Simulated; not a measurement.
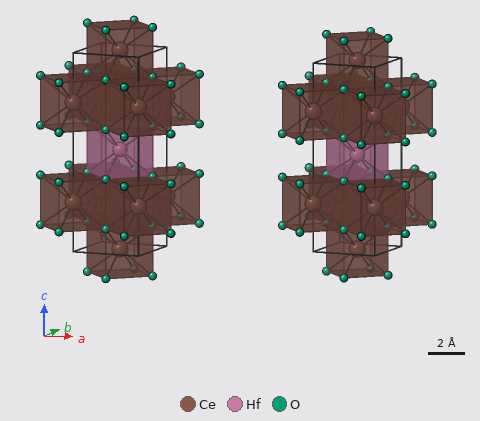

Two geometries of crystalline Ce₃HfO₈ (a generated structure, set up in P4/mmm) (coarse preliminary run), drawn at one scale. One is the start of a relaxation, the other its converged end. Style: polyhedral. Shown: the cell of the calculation, slightly off an axis.

Method: DFT PBE, scalar-relativistic, plane waves, PAW. Settings: plane-wave cutoff 420 eV; k-point mesh 4 × 4 × 2; occupations gaussian; smearing width 0.1 eV; no spin polarisation; cell and atoms relaxed; force threshold 0.04 eV/Å; at most 70 steps.

**Which of the two is the end point?**

The right one is the relaxed one. The largest moves relative to the cell, 0.11 Å, are those of O atoms. By element the largest moves are O 0.11 Å, Ce 0.06 Å. Hf stays in place. Cell: a = b 4.022 → 3.792 Å (−5.7 %), c 11.377 → 10.787 Å (−5.2 %). Volume −15.7 %. Among the contacts that change: Hf–O 2.463 → 2.266 Å, Ce–O 2.463 → 2.344 Å. Bond angles that change, for instance: Hf–O–Hf 109.5° → 113.6°, Ce–O–Ce 109.5° → 107.5°. The space group stays P4/mmm (No. 123). Over 5 accepted moves (7 points after the start) the energy falls by 2.626 eV per cell of the calculation. Largest force component: 1.1 eV/Å at the start, 0.0032 eV/Å at the end. Pressure: −21.92 GPa at the start and −0.01 GPa at the end. The SCF was repeated twice at an unchanged geometry on a basis and grid sized afresh for the cell, which shifted the energy by 41.3 meV per cell of the calculation at most. The run took 2.3 min on 1 thread of Intel(R) Xeon(R) Platinum 8259CL CPU @ 2.50GHz (Skylake/Cascade Lake) (shared host), peak memory 0.6 GiB.

Limits of the set-up: 4f states are treated without a Hubbard U.
